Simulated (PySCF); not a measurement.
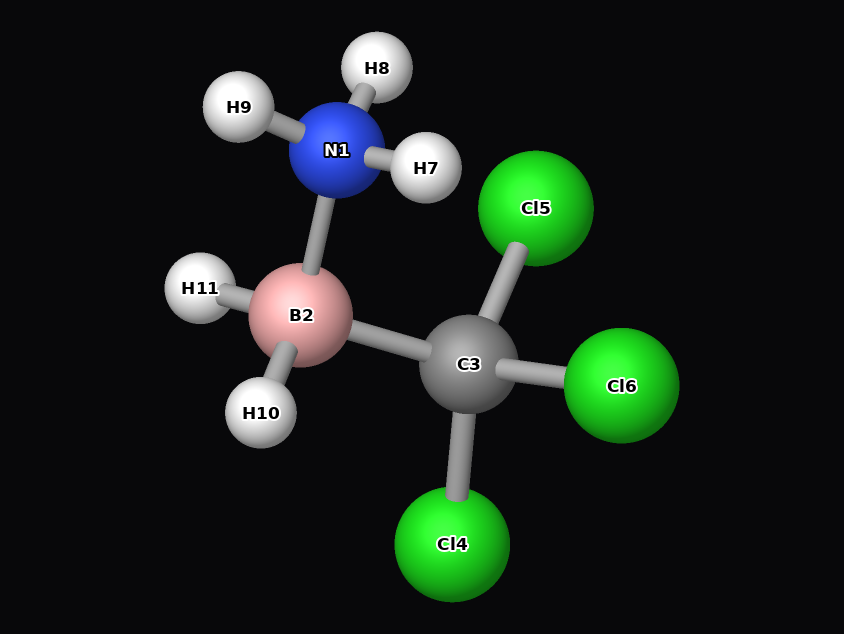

The thickness of each stick grows with its Mayer bond order. The geometry was computed by an optimisation with PBE0-D3(BJ)/def2-SVP. No frequency run is at hand to confirm it as a minimum. Computed with PBE0/STO-3G (PySCF 2.14.0).

Which bond has the lowest Mayer bond order?

Answer. N1–B2, 0.67, at 1.610 Å.

List the Mayer bond orders of N1–B2, N1–H7, N1–H9, B2–C3, B2–H10, C3–Cl4, C3–Cl5 (one bond of each equivalent set).

```
  bond  Mayer order  length (Å)
 N1–B2         0.67       1.610
 N1–H7         0.89       1.025
 N1–H9         0.90       1.019
 B2–C3         0.86       1.621
B2–H10         0.97       1.218
C3–Cl4         0.98       1.762
C3–Cl5         0.92       1.812
```

Cost: the PBE0/STO-3G NMR shielding run behind this (11 atoms in its input) took 3.7 s (wall time) on one thread of Arm Neoverse V1, with a peak memory of 0.45 GiB. The host was shared with other jobs, which can slow a run.
